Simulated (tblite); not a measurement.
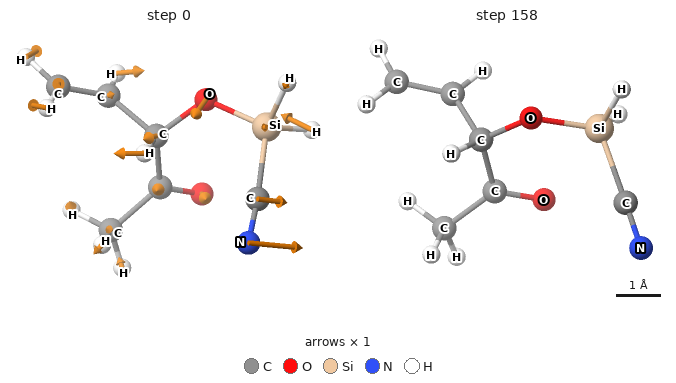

The structure of C₆H₉NO₂Si before (left) and after (right) a relaxation, at one scale. The orange arrows give the displacements, at their true length.

Style: ball-and-stick. Shown at a tilt.

Method: GFN2-xTB geometry optimisation, gas phase (tblite). 

What changed between the two?

Answer. The atom that moves furthest after the best rigid fit is the N atom (1.46 Å). By element the largest moves are N 1.46 Å, O 1.06 Å, H 0.94 Å, C 0.86 Å, Si 0.18 Å. Some distances before and after: O–Si 3.329 → 2.547 Å, O–Si 1.680 → 1.629 Å, C–O 1.420 → 1.382 Å, C–O 1.236 → 1.203 Å. Among the angles between lasting bonds that change: C–O–Si 118.8° → 131.0°, O–Si–H 106.1° → 95.4°, O–Si–H 108.4° → 117.6°. Among other motions, groups turn about C–O by about 80°, O–Si by about 55°, C–C by about 25°. Over 158 geometry steps the energy falls by 55.0 kJ/mol. Cost: 2.4 s on 1 thread of Arm Neoverse N1, with other jobs on the host.
